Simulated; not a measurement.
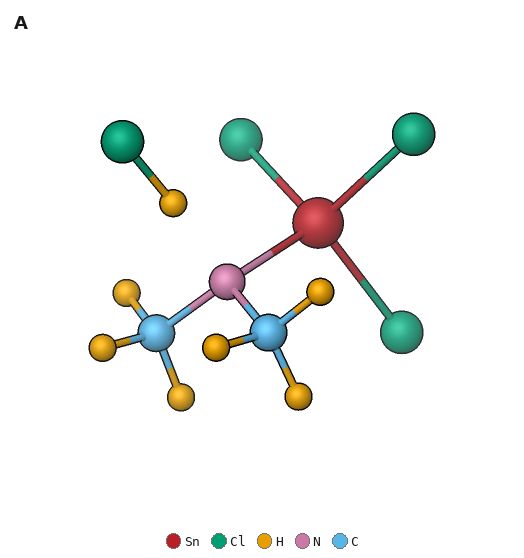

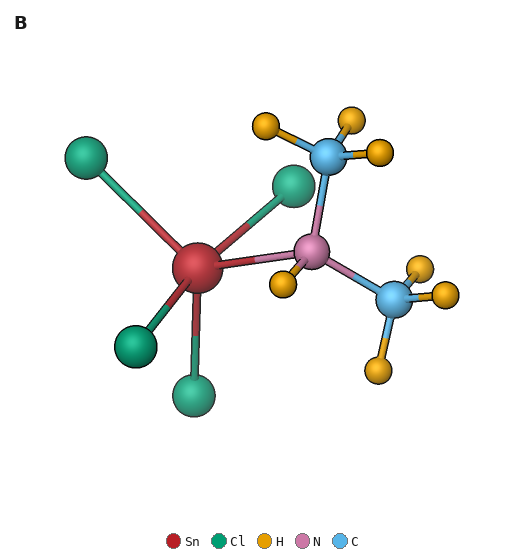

2 stationary structures of one formula. Geometries: PBE0-D4/def2-TZVP. Electronic energies: CCSD(T)/CBS (MP2 limit from def2-TZVPP and def2-QZVPP plus CCSD(T) − MP2), without zero-point energy. Each is one conformer, not always the lowest.

Rank them by energy, lowest first.

Answer. B is lowest (a minimum); A lies 109.4 kJ/mol above it (a minimum).
